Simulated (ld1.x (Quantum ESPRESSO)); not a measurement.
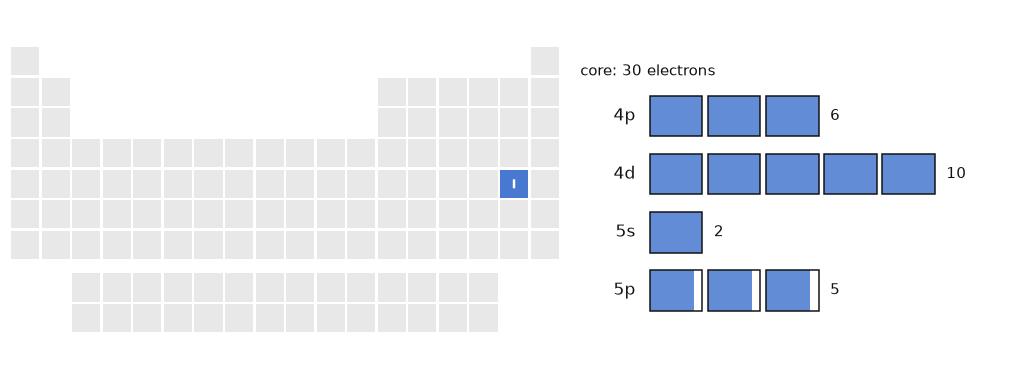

Left, the place of iodine in the periodic table; right, the valence shells of the reference configuration: a box for each of the 2l + 1 orbitals, shaded by the share of the shell that is filled, with the electron count at the right.

# Run report: I, pseudopotential generation

- system: iodine (I, Z = 53), core [Ar] 3d10 4s2, reference valence 4p6 4d10 5s2 5p5, valence charge 23.
- method: ultrasoft potential, LDA (PZ), scalar-relativistic, made with ld1.x (Quantum ESPRESSO) 7.5

The input:
```
 &input
   title='I', zed=53., rel=1, dft='PZ', iswitch=3,
   config='[Kr] 4d10 5s2 5p5',
   nld=3, rlderiv=1.70, eminld=-11.0, emaxld=5.0, deld=0.04
 /
 &inputp
   pseudotype=3, tm=.true., lloc=-1, rcloc=1.15,
   nlcc=.false.,
   which_augfun='PSQ', rmatch_augfun_nc=.true.,
   file_pseudopw='I.UPF', file_wfcaegen='ae.wfc', file_wfcncgen='nc.wfc', file_beta='beta', file_chi='chi', file_wfcusgen='us.wfc'
 /
6
5S  1  0   2.00   0.00  1.15  1.50  0.0
5S  1  0   0.00   1.00  1.15  1.50  0.0
4P  2  1   6.00   0.00  1.05  1.15  0.0
5P  3  1   5.00   0.00  1.05  1.15  0.0
4D  3  2  10.00   0.00  1.30  1.55  0.0
4D  3  2   0.00  -3.35  1.30  1.55  0.0
 &test
   configts(1)='4p6 4d10 5s2 5p5'
 /
```

Hardware: 1 CPU thread, shared host.

Launched with:
```bash
ld1.x < I.in > I.out
```

Log:
```
     Program LD1 v.7.5
     --------------------------- All-electron run ----------------------------

     I
     scalar relativistic calculation

     atomic number is 53.00
     dft =PZ   lsd =0 sic =0 latt =0  beta=0.20 tr2=1.0E-14
     Exchange-correlation= PZ
                           (   1   1   0   0   0   0   0)
     mesh =1247 r(mesh) =  99.95380 a.u. xmin = -7.00 dx = 0.01250
     1 Ry =  13.60569312 eV, c = 137.03599908

     n l     nl                  e(Ry)          e(Ha)          e(eV)
     1 0     1S 1( 2.00)     -2421.6599     -1210.8300    -32948.3621
     2 0     2S 1( 2.00)      -374.2278      -187.1139     -5091.6285
     2 1     2P 1( 6.00)      -336.0717      -168.0359     -4572.4890
     3 0     3S 1( 2.00)       -75.4949       -37.7475     -1027.1607
     3 1     3P 1( 6.00)       -63.1292       -31.5646      -858.9169
     4 0     4S 1( 2.00)       -13.2413        -6.6207      -180.1577
     4 1     4P 1( 6.00)        -9.3589        -4.6795      -127.3344
     3 2     3D 1(10.00)       -44.5566       -22.2783      -606.2241
     4 2     4D 1(10.00)        -3.6991        -1.8496       -50.3295
     5 0     5S 1( 2.00)        -1.2976        -0.6488       -17.6544
     5 1     5P 1( 5.00)        -0.5325        -0.2662        -7.2444

     final scf error:  5.8E-15 reached in  34 iterations

     Etot =  -14221.224453 Ry,   -7110.612226 Ha, -193489.615738 eV

     Ekin =   14923.933852 Ry,    7461.966926 Ha,  203050.464179 eV
     Encl =  -34421.942974 Ry,  -17210.971487 Ha, -468334.392806 eV
     Eh   =    5627.148024 Ry,    2813.574012 Ha,   76561.249177 eV
     Exc  =    -350.363355 Ry,    -175.181677 Ha,   -4766.936287 eV

     normalization and overlap integrals

     s(1S/1S) =  1.000000  <r> =   0.0272  <r2> =    0.0010  r(max) =   0.0175
     s(2S/2S) =  1.000000  <r> =   0.1173  <r2> =    0.0162  r(max) =   0.0995
     s(2P/2P) =  1.000000  <r> =   0.1025  <r2> =    0.0128  r(max) =   0.0794
     s(3S/3S) =  1.000000  <r> =   0.3146  <r2> =    0.1131  r(max) =   0.2843
     s(3P/3P) =  1.000000  <r> =   0.3125  <r2> =    0.1133  r(max) =   0.2807
     s(4S/4S) =  1.000000  <r> =   0.7401  <r2> =    0.6192  r(max) =   0.6820
     s(4P/4P) =  1.000000  <r> =   0.7923  <r2> =    0.7159  r(max) =   0.7169
     s(3D/3D) =  1.000000  <r> =   0.2888  <r2> =    0.0987  r(max) =   0.2327
     s(4D/4D) =  1.000000  <r> =   0.9224  <r2> =    0.9974  r(max) =   0.7825
     s(5S/5S) =  1.000000  <r> =   1.9577  <r2> =    4.3509  r(max) =   1.6984
     s(5P/5P) =  1.000000  <r> =   2.4701  <r2> =    7.0649  r(max) =   2.0233

     ------------------------ End of All-electron run ------------------------

     --------------------- Generating US pseudopotential ---------------------

      Generating local potential from pseudized AE potential:
      Matching radius rcloc =   1.1500

      Local pseudo, rcloc= 1.138 Estimated cut-off energy=    19.19 Ry
      Wfc-us  5S rcutus= 1.499  Estimated cut-off energy=    18.47 Ry
      Wfc-us  5S rcutus= 1.499  Estimated cut-off energy=    21.19 Ry
      Wfc-us  4P rcutus= 1.138  Estimated cut-off energy=    65.05 Ry
      Wfc-us  5P rcutus= 1.138  Estimated cut-off energy=   117.03 Ry
      Wfc-us  4D rcutus= 1.537  Estimated cut-off energy=    51.45 Ry
      Wfc-us  4D rcutus= 1.537  Estimated cut-off energy=    56.08 Ry

     Q pseudized with Bessel functions
     Expected ecutrho=     295.0921 due to l1=  1   l2=  2

       Warning: n=1, l=0 expected 0 nodes, found 1
       Setting wfc to zero for this iteration
       (This warning will only be printed once per wavefunction)

       Zero norm: self consistency problem; state:  3 (l=  0, j=0.0)

     ------------------- End of pseudopotential generation -------------------

     --------------------------- All-electron run ----------------------------

     I
     scalar relativistic calculation

     atomic number is 53.00
     dft =PZ   lsd =0 sic =0 latt =0  beta=0.20 tr2=1.0E-14
     Exchange-correlation= PZ
                           (   1   1   0   0   0   0   0)
     mesh =1247 r(mesh) =  99.95380 a.u. xmin = -7.00 dx = 0.01250
     1 Ry =  13.60569312 eV, c = 137.03599908

     n l     nl                  e(Ry)          e(Ha)          e(eV)
     1 0     1S 1( 2.00)     -2421.6599     -1210.8300    -32948.3621
     2 0     2S 1( 2.00)      -374.2278      -187.1139     -5091.6285
     2 1     2P 1( 6.00)      -336.0717      -168.0359     -4572.4890
     3 0     3S 1( 2.00)       -75.4949       -37.7475     -1027.1607
     3 1     3P 1( 6.00)       -63.1292       -31.5646      -858.9169
     4 0     4S 1( 2.00)       -13.2413        -6.6207      -180.1577
     4 1     4P 1( 6.00)        -9.3589        -4.6795      -127.3344
     3 2     3D 1(10.00)       -44.5566       -22.2783      -606.2241
     4 2     4D 1(10.00)        -3.6991        -1.8496       -50.3295
     5 0     5S 1( 2.00)        -1.2976        -0.6488       -17.6544
     5 1     5P 1( 5.00)        -0.5325        -0.2662        -7.2444

     final scf error:  5.8E-15 reached in  34 iterations

     Etot =  -14221.224453 Ry,   -7110.612226 Ha, -193489.615738 eV

     Ekin =   14923.933852 Ry,    7461.966926 Ha,  203050.464179 eV
     Encl =  -34421.942974 Ry,  -17210.971487 Ha, -468334.392806 eV
     Eh   =    5627.148024 Ry,    2813.574012 Ha,   76561.249177 eV
     Exc  =    -350.363355 Ry,    -175.181677 Ha,   -4766.936287 eV

     normalization and overlap integrals

     s(1S/1S) =  1.000000  <r> =   0.0272  <r2> =    0.0010  r(max) =   0.0175
     s(2S/2S) =  1.000000  <r> =   0.1173  <r2> =    0.0162  r(max) =   0.0995
     s(2P/2P) =  1.000000  <r> =   0.1025  <r2> =    0.0128  r(max) =   0.0794
     s(3S/3S) =  1.000000  <r> =   0.3146  <r2> =    0.1131  r(max) =   0.2843
     s(3P/3P) =  1.000000  <r> =   0.3125  <r2> =    0.1133  r(max) =   0.2807
     s(4S/4S) =  1.000000  <r> =   0.7401  <r2> =    0.6192  r(max) =   0.6820
     s(4P/4P) =  1.000000  <r> =   0.7923  <r2> =    0.7159  r(max) =   0.7169
     s(3D/3D) =  1.000000  <r> =   0.2888  <r2> =    0.0987  r(max) =   0.2327
     s(4D/4D) =  1.000000  <r> =   0.9224  <r2> =    0.9974  r(max) =   0.7825
     s(5S/5S) =  1.000000  <r> =   1.9577  <r2> =    4.3509  r(max) =   1.6984
     s(5P/5P) =  1.000000  <r> =   2.4701  <r2> =    7.0649  r(max) =   2.0233

     ------------------------ End of All-electron run ------------------------

     Computing logarithmic derivative in   1.70912
       Zero norm: self consistency problem; state:  3 (l=  0, j=0.0)

 %%%%%%%%%%%%%%%%%%%%%%%%%%%%%%%%%%%%%%%%%%%%%%%%%%%%%%%%%%%%%%%%%%%%%%%%%%%%%%
     Error in routine chargeps (1):
     negative rho
 %%%%%%%%%%%%%%%%%%%%%%%%%%%%%%%%%%%%%%%%%%%%%%%%%%%%%%%%%%%%%%%%%%%%%%%%%%%%%%

     stopping ...
```

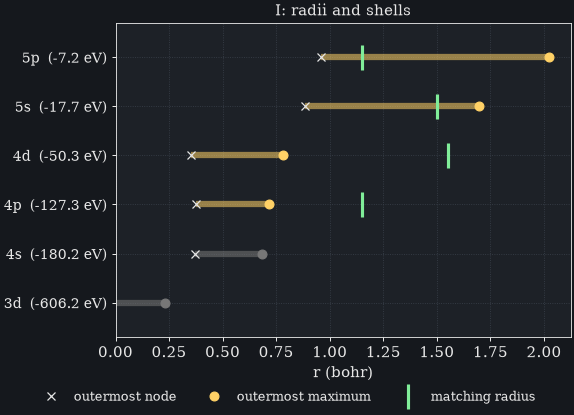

Outer shells of the all-electron reference atom: each bar runs from the outermost node (or the nucleus) to the outermost maximum of u(r); the tick is the radius chosen for the pseudo-wave. Shells without a tick have no pseudo-wave of their own. Levels, nodes and maxima are from ld1.x, scalar-relativistic.

- Radii against the shells: 4p: 1.15 bohr, outside the maximum; 4d: 1.55 bohr, outside the maximum; 5s: 1.50 bohr, between node and maximum; 5p: 1.15 bohr, between node and maximum.

Outcome:

| quantity | value |
| --- | --- |
| outcome | ended with an error |
| wall time | 0.57 s |

What went wrong:

The generator stopped with the message “chargeps: negative rho”. In words: the spherical valence density built from the smooth waves and the augmentation charge turned negative at some radius.
